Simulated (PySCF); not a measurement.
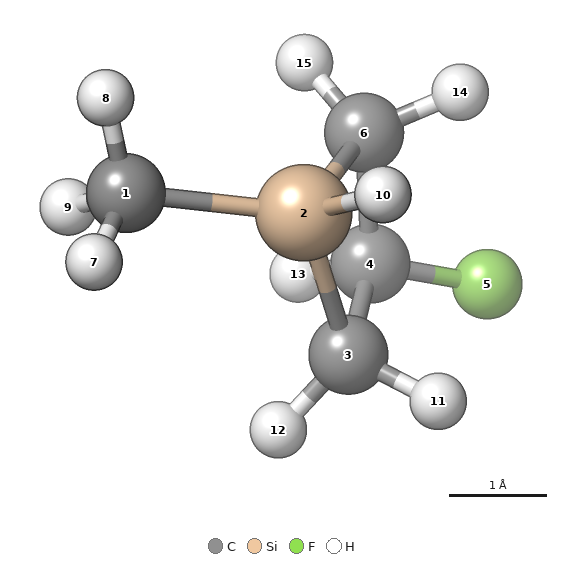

Fig. 1: The structure (ball-and-stick view, seen at a tilt; atoms are numbered from 1 in the order of the input).

NMR shielding calculation, with input and output: C₄H₉FSi

- system: C₄H₉FSi
- method: GIAO LDA/pcSseg-1 NMR shielding, non-relativistic, IEF-PCM chloroform (PySCF 2.14.0)

The geometry comes from this level: GFN2-xTB. It belongs to a series of runs on one base structure; here: solvent chloroform; LDA/pcSseg-1; guess vsap. Figures and captions count atoms from 1; the log counts them from 0 in places.

**Input file**
```
{"job": {"kind": "nmr", "xc": "LDA", "basis": "pcSseg-1", "solvent": "chloroform", "pop": false, "scf": {"guess": "vsap"}}, "charge": 0, "multiplicity": 1}
C      2.213143    -0.161015     0.083683
Si     0.552941     0.735547     0.266913
C     -0.704512     0.441271    -1.148565
C     -1.513633    -0.511972    -0.257985
F     -2.858747    -0.200976    -0.242745
C     -0.843979    -0.274988     1.102764
H      2.849088     0.346932    -0.634436
H      2.745081    -0.186094     1.029415
H      2.082143    -1.185809    -0.252087
H      0.712380     2.121890     0.716808
H     -1.302386     1.315526    -1.394954
H     -0.375797    -0.006539    -2.082482
H     -1.456841    -1.554966    -0.585000
H     -1.496841     0.318997     1.737677
H     -0.606454    -1.189814     1.639082
```

The first line tells a small driver script what to run in PySCF; the rest is the geometry in Å.

Run on 1 CPU thread, shared host.

Launched with:
```bash
OMP_NUM_THREADS=1 python <driver script> task.json out
```

**Output**
```
final grid: 116712 points
cycle   1  E = -539.2657475891  dE =  3.152e+00  |g| = 3.760e+00  |ddm| = 9.891e+00
cycle   2  E = -519.1564607455  dE =  2.011e+01  |g| = 9.256e+00  |ddm| = 1.182e+01
cycle   3  E = -542.3701677122  dE = -2.321e+01  |g| = 2.771e+00  |ddm| = 6.644e+00
cycle   4  E = -543.5456612913  dE = -1.175e+00  |g| = 1.392e+00  |ddm| = 2.287e+00
cycle   5  E = -543.8490632806  dE = -3.034e-01  |g| = 2.757e-01  |ddm| = 8.582e-01
cycle   6  E = -543.8590248087  dE = -9.962e-03  |g| = 1.483e-01  |ddm| = 2.806e-01
cycle   7  E = -543.8643365403  dE = -5.312e-03  |g| = 2.915e-02  |ddm| = 1.557e-01
cycle   8  E = -543.8644888409  dE = -1.523e-04  |g| = 1.310e-02  |ddm| = 3.404e-02
cycle   9  E = -543.8645329860  dE = -4.415e-05  |g| = 2.795e-03  |ddm| = 1.575e-02
cycle  10  E = -543.8645346543  dE = -1.668e-06  |g| = 1.131e-03  |ddm| = 3.453e-03
cycle  11  E = -543.8645349449  dE = -2.906e-07  |g| = 2.313e-04  |ddm| = 9.875e-04
cycle  12  E = -543.8645349581  dE = -1.324e-08  |g| = 4.211e-05  |ddm| = 2.603e-04
cycle  13  E = -543.8645349586  dE = -4.640e-10  |g| = 6.957e-06  |ddm| = 5.340e-05
converged SCF energy = -543.8645349586

GIAO shielding tensors (ppm)
atom      isotropic    diamagn.    paramagn.     s11        s22        s33       span
  0 C      187.287     252.734     -65.446    182.660    187.517    191.685      9.025
  1 Si     351.111     881.246    -530.135    278.714    346.096    428.522    149.808
  2 C      156.195     254.473     -98.278    129.050    149.984    189.552     60.501
  3 C       85.376     248.653    -163.277     45.805     67.879    142.445     96.640
  4 F      318.923     471.152    -152.229    256.747    344.773    355.248     98.500
  5 C      156.178     254.475     -98.297    129.068    149.924    189.542     60.474
  6 H       30.771      28.681       2.091     26.374     27.694     38.247     11.873
  7 H       30.773      28.690       2.083     26.378     27.696     38.245     11.868
  8 H       30.977      30.895       0.082     26.278     29.140     37.513     11.234
  9 H       25.962      28.658      -2.696     22.228     24.809     30.848      8.620
 10 H       29.260      30.270      -1.010     26.297     27.706     33.777      7.480
 11 H       29.145      30.737      -1.592     25.668     27.097     34.670      9.002
 12 H       25.462      30.729      -5.267     22.332     26.518     27.535      5.203
 13 H       29.263      30.275      -1.013     26.302     27.712     33.774      7.472
 14 H       29.144      30.738      -1.595     25.664     27.095     34.673      9.009
```

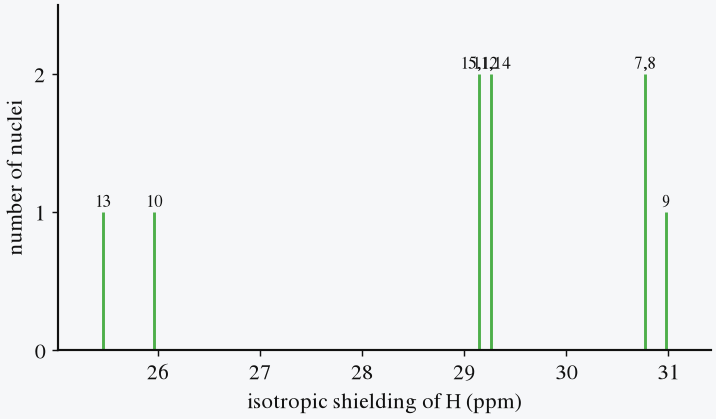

Fig. 2: Isotropic shieldings of the hydrogen nuclei in this fixed geometry, labelled by atom number; shielding grows to the right, so chemical shift grows to the left. The least shielded is H13 (25.5 ppm), the most shielded H9 (31.0 ppm).

**Summary**

| quantity | value |
| --- | --- |
| outcome | converged |
| total energy | −543.864535 hartree |
| HOMO | −6.73 eV |
| LUMO | −0.06 eV |
| dipole moment | 2.72 D |
| isotropic shielding, C | 85.4 to 187.3 ppm |
| isotropic shielding, Si | 351.1 ppm |
| isotropic shielding, F | 318.9 ppm |
| isotropic shielding, H | 25.5 to 31.0 ppm |
| wall time | 25 s |
| peak memory | 0.78 GiB |

Settings noted for this run: solvent chloroform; LDA/pcSseg-1; guess vsap.

Hardware used: one thread of AMD EPYC. The machine was shared with other jobs.
